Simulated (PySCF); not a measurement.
# Run report: C$_{3}$H$_{4}$F$_{3}$O (charge −1), NMR shielding calculation

- system: C$_{3}$H$_{4}$F$_{3}$O, charge −1
- method: GIAO BP86/def2-SVPD NMR shielding, non-relativistic, gas phase (PySCF 2.14.0)

The run did not end well. The geometry comes from this level: GFN2-xTB.

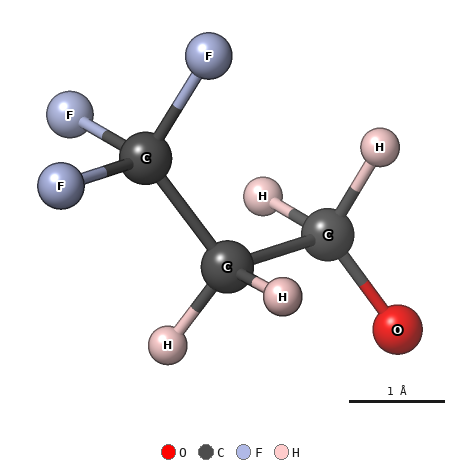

Fig. 1: The input geometry (ball-and-stick view, seen at a tilt).

Input file:
```
{"job": {"kind": "nmr", "xc": "BP86", "basis": "def2-SVPD", "pop": true, "scf": {"max_cycle": 5, "conv": 0.01}}, "charge": -1, "multiplicity": 1}
O      2.470400    -0.343685    -0.083479
C      1.375282     0.308569     0.055999
C      0.037672    -0.627318    -0.130318
C     -1.237733     0.111230     0.024125
F     -1.420525     0.672993     1.236393
F     -2.363462    -0.680482    -0.135780
F     -1.425630     1.104794    -0.868085
H      1.199872     1.153468    -0.691942
H      1.207995     0.788774     1.078500
H      0.078058    -1.065609    -1.126767
H      0.083494    -1.420064     0.615390
```

The first line tells a small driver script what to run in PySCF; the rest is the geometry in Å.

Launched with:
```bash
OMP_NUM_THREADS=1 python <driver script> task.json out
```

Log:
```
final grid: 101136 points
cycle   1  E = -490.8203957748  dE =  9.243e-01  |g| = 1.277e+00  |ddm| = 3.944e+00
cycle   2  E = -479.9736541976  dE =  1.085e+01  |g| = 4.980e+00  |ddm| = 1.675e+02
cycle   3  E = -490.9706796269  dE = -1.100e+01  |g| = 1.012e+00  |ddm| = 1.674e+02
cycle   4  E = -491.0962245860  dE = -1.255e-01  |g| = 5.892e-01  |ddm| = 2.393e+00
cycle   5  E = -491.1594624370  dE = -6.324e-02  |g| = 1.157e-01  |ddm| = 1.210e+00
SCF not converged, last energy = -491.1594624370
```

Outcome:

```json
{"quantity": "outcome", "value": "not converged"}
{"quantity": "total energy", "value": "−491.159462 hartree"}
{"quantity": "HOMO", "value": "0.91 eV"}
{"quantity": "LUMO", "value": "3.97 eV"}
{"quantity": "hardware", "value": "1 CPU thread, shared host"}
{"quantity": "wall time", "value": "9.9 s"}
{"quantity": "peak memory", "value": "0.56 GiB"}
```

Diagnosis:

Some settings of this run were drawn to be unusual or wrong. The run did not converge. At least one of its steps failed, so the values that rest on that step are not results.

Hardware: one thread of Arm Neoverse V1. The machine was shared with other jobs.
